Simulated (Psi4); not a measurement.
**PBE/def2-SVPD run of C2H3P (1-phosphapropyne)**

What is the vertical ionisation energy of C2H3P (1-phosphapropyne) at PBE/def2-SVPD? 

The calculation is run with Psi4 1.11.

4 further runs of the same task are left out: 3 that didn't finish, 1 set aside as unsound or not needed.

**1. The molecule**

C2H3P: 6 atoms, total charge 0, spin state singlet. SMILES: `CC#P`. The shape is that of a GFN2-xTB optimisation.

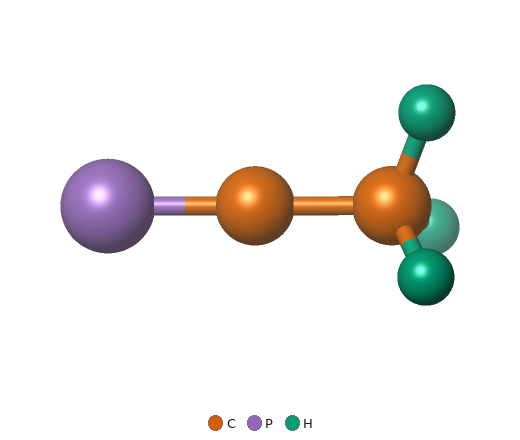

The structure, seen from a chosen angle (carbon orange, phosphorus purple, hydrogen teal).

**2. A single-point energy at PBE/def2-SVPD**

job.json

```json
{
  "schema_name": "qcschema_input",
  "schema_version": 1,
  "molecule": {
    "schema_name": "qcschema_molecule",
    "schema_version": 2,
    "symbols": ["C", "C", "P", "H", "H", "H"],
    "geometry": [-0.5802782, 0.71511016, -0.47804402, 0.9473764, -1.15564311, 0.77873724, 2.58272649, -3.18040907, 2.12890876, -2.10866979, -0.19420715, -1.5249145, 0.56534936, 1.80480183, -1.80315777, -1.40648536, 2.01032845, 0.89845139],
    "molecular_charge": 0,
    "molecular_multiplicity": 1,
    "fix_symmetry": "c1",
    "fix_com": true,
    "fix_orientation": true
  },
  "driver": "energy",
  "model": {
    "method": "pbe",
    "basis": "def2-SVPD"
  },
  "keywords": {
    "puream": true,
    "e_convergence": 1e-09,
    "d_convergence": 1e-08,
    "scf_type": "pk",
    "dft_radial_points": 99,
    "dft_spherical_points": 590,
    "scf_properties": ["MULLIKEN_CHARGES", "LOWDIN_CHARGES", "WIBERG_LOWDIN_INDICES"]
  }
}
```

Launch:

```
$ psi4 --qcschema job.json -n 1 --memory 1600MB
```

stdout:

```text
[...]
  Running in c1 symmetry.
[...]
  Nuclear repulsion =   80.771875290038352
[...]
  Multiplicity = 1
[...]
  Nalpha       = 15
  Nbeta        = 15
[...]
    Number of basis functions: 88
[...]
   @RKS iter   1:  -418.29080585619573    2.06646e-01   1.16778e-02 DIIS/ADIIS
[...]
   @RKS iter  11:  -418.89792950024497   -2.99451e-10   7.94565e-09 DIIS
[...]
    Orbital Energies [Eh]
    ---------------------
    Doubly Occupied:
       1A    -76.279618     2A     -9.926153     3A     -9.924218
       4A     -6.294907     5A     -4.515826     6A     -4.515824
       7A     -4.513684     8A     -0.707374     9A     -0.600205
      10A     -0.438644    11A     -0.397964    12A     -0.397815
      13A     -0.305619    14A     -0.232649    15A     -0.232613
[...]
  @RKS Final Energy:  -418.89792950024497
   => Energetics <=
    Nuclear Repulsion Energy =             80.7718752900383521
    One-Electron Energy =                -736.0128529753621933
    Two-Electron Energy =                 271.1835924827298641
    DFT Exchange-Correlation Energy =     -34.8405442976510002
    Empirical Dispersion Energy =           0.0000000000000000
    VV10 Nonlocal Energy =                  0.0000000000000000
    Total Energy =                       -418.8979295002449703
[...]
 Multipole Moments:
 ------------------------------------------------------------------------------------
     Multipole            Electronic (a.u.)      Nuclear  (a.u.)        Total (a.u.)
 ------------------------------------------------------------------------------------
 L = 1.  Multiply by 2.5417464519 to convert [e a0] to [Debye]
 Dipole X            :        -38.3723407           37.9936808           -0.3786599
 Dipole Y            :         47.1905792          -46.7284106            0.4621686
 Dipole Z            :        -31.6194772           31.3081698           -0.3113073
 Magnitude           :                                                    0.6737176
[...]
  Mulliken Charges: (a.u.)
   Center  Symbol    Alpha    Beta     Spin     Total
       1     C     2.78543  2.78543  0.00000  0.42913
       2     C     3.14459  3.14459  0.00000 -0.28917
       3     P     7.58334  7.58334  0.00000 -0.16667
       4     H     0.49515  0.49515  0.00000  0.00970
       5     H     0.49570  0.49570  0.00000  0.00860
       6     H     0.49579  0.49579  0.00000  0.00841
   Total alpha = 15.00000, Total beta = 15.00000, Total charge =  0.00000
  Lowdin Charges: (a.u.)
   Center  Symbol    Alpha    Beta     Spin     Total
[...]
```

The result, in JSON:

```text
{
 "driver": "energy",
 "model": {
  "method": "pbe",
  "basis": "def2-SVPD"
 },
 "success": true,
 "return_result": -418.89792950024497,
 "properties": {
  "calcinfo_nbasis": 88,
  "calcinfo_nmo": 88,
  "calcinfo_nalpha": 15,
  "calcinfo_nbeta": 15,
  "calcinfo_natom": 6,
  "nuclear_repulsion_energy": 80.77187529003835,
  "return_energy": -418.89792950024497,
  "scf_one_electron_energy": -736.0128529753622,
  "scf_two_electron_energy": 271.18359248272986,
  "scf_xc_energy": -34.840544297651,
  "scf_dipole_moment": [-0.3786599074587258, 0.4621685997616254, -0.3113073115214675],
  "scf_total_energy": -418.89792950024497,
  "scf_iterations": 11
 }
}
```

Wall time 9.6 s (1 thread of AMD EPYC 9R45 (Zen 5), shared host); peak memory 0.74 GiB.

**3. The doublet cation**

c2h3p.xyz

```xyz
6
C2H3P
C     -0.307070     0.378420    -0.252970
C      0.501330    -0.611540     0.412090
P      1.366720    -1.683000     1.126570
H     -1.115860    -0.102770    -0.806950
H      0.299170     0.955060    -0.954190
H     -0.744280     1.063820     0.475440
```

c2h3p.py

```python
import psi4

psi4.set_memory(1600000000)
psi4.set_num_threads(1)
psi4.core.set_output_file('c2h3p.out', False)

with open('c2h3p.xyz') as f:
    atoms = ''.join(f.readlines()[2:])
m = psi4.geometry('1 2\n' + atoms + 'symmetry c1')

options = {'basis': 'def2-SVPD', 'reference': 'uks', 'puream': True, 'e_convergence': 1e-09, 'd_convergence': 1e-08, 'scf_type': 'pk', 'dft_radial_points': 99, 'dft_spherical_points': 590, 'maxiter': 200}
psi4.set_options(options)

E, wfn = psi4.energy('pbe', return_wfn=True)
psi4.oeprop(wfn, 'LOWDIN_CHARGES', 'WIBERG_LOWDIN_INDICES', 'QUADRUPOLE')
print(f'pbe energy: {E:.10f} Eh')
```

Launch:

```
$ python c2h3p.py
```

c2h3p.out:

```text
[...]
  Running in c1 symmetry.
[...]
  Nuclear repulsion =   80.771875287102290
[...]
  Multiplicity = 2
[...]
  Nalpha       = 15
  Nbeta        = 14
[...]
    Number of basis functions: 88
[...]
   @UKS iter   1:  -418.18223209215535    3.15220e-01   8.83568e-03 ADIIS/DIIS
[...]
   @UKS iter  26:  -418.53937608583931   -2.78533e-11   4.16107e-09 DIIS
[...]
   @S^2 Observed:                7.525578070E-01
[...]
    Orbital Energies [Eh]
    ---------------------
    Alpha Occupied:
       1A    -76.590320     2A    -10.224817     3A    -10.152377
       4A     -6.602623     5A     -4.830248     6A     -4.820397
       7A     -4.819501     8A     -0.969863     9A     -0.883272
      10A     -0.685728    11A     -0.636734    12A     -0.622725
      13A     -0.576339    14A     -0.528357    15A     -0.500813
    Alpha Virtual:
      16A     -0.345444    17A     -0.321093    18A     -0.178486
      19A     -0.162877    20A     -0.110362    21A     -0.106032
      22A     -0.103940    23A     -0.078313    24A     -0.075230
      25A     -0.063146    26A     -0.035593    27A     -0.035191
[...]
  @UKS Final Energy:  -418.53937608583931
   => Energetics <=
    Nuclear Repulsion Energy =             80.7718752871022900
    One-Electron Energy =                -727.7948215842532136
    Two-Electron Energy =                 263.0353242623652363
    DFT Exchange-Correlation Energy =     -34.5517540510535994
    Empirical Dispersion Energy =           0.0000000000000000
    VV10 Nonlocal Energy =                  0.0000000000000000
    Total Energy =                       -418.5393760858393080
[...]
 Multipole Moments:
 ------------------------------------------------------------------------------------
     Multipole            Electronic (a.u.)      Nuclear  (a.u.)        Total (a.u.)
 ------------------------------------------------------------------------------------
 L = 1.  Multiply by 2.5417464519 to convert [e a0] to [Debye]
 Dipole X            :          3.7243154           -4.1267977           -0.4024824
 Dipole Y            :         -4.6296363            5.0739046            0.4442684
 Dipole Z            :          3.0685666           -3.4003797           -0.3318130
 Magnitude           :                                                    0.6851761
 L = 2.  Multiply by 1.3450342976 to convert [e a0^2] to [Debye ang]
 Quadrupole XX       :        -79.2368043           66.6572762          -12.5795281
 Quadrupole XY       :         71.9031502          -75.1867763           -3.2836261
[...]
```

Standard output:

```text
pbe energy: -418.5393760858 Eh
```

It took 27 s on 1 thread of AMD EPYC 9R45 (Zen 5), shared host; peak memory 0.74 GiB.

**4. Outcome**

At PBE/def2-SVPD:

| quantity | value |
| --- | --- |
| singlet C2H3P: total energy | -418.89793 Eh |
| singlet C2H3P: dipole moment | 1.71 D |
| singlet C2H3P: HOMO energy | -6.33 eV |
| singlet C2H3P: LUMO energy | -1.76 eV |
| singlet C2H3P: HOMO–LUMO gap | 4.57 eV |
| doublet cation: total energy | -418.53938 Eh |
| doublet cation: HOMO energy (highest over α and β) | -13.39 eV |
| doublet cation: LUMO energy (lowest over α and β) | -13.14 eV |
| doublet cation: ⟨S²⟩ | 0.753 |
| vertical ionisation energy (to the doublet cation) | 9.757 eV |

Removing an electron at fixed nuclei costs 9.76 eV (941 kJ/mol). The negative HOMO energy of the first species, 6.33 eV, lies 3.43 eV below that difference. Mulliken charges (singlet C2H3P) run from -0.29 on C2 to +0.43 on C1; in a basis this large or diffuse they mean little.
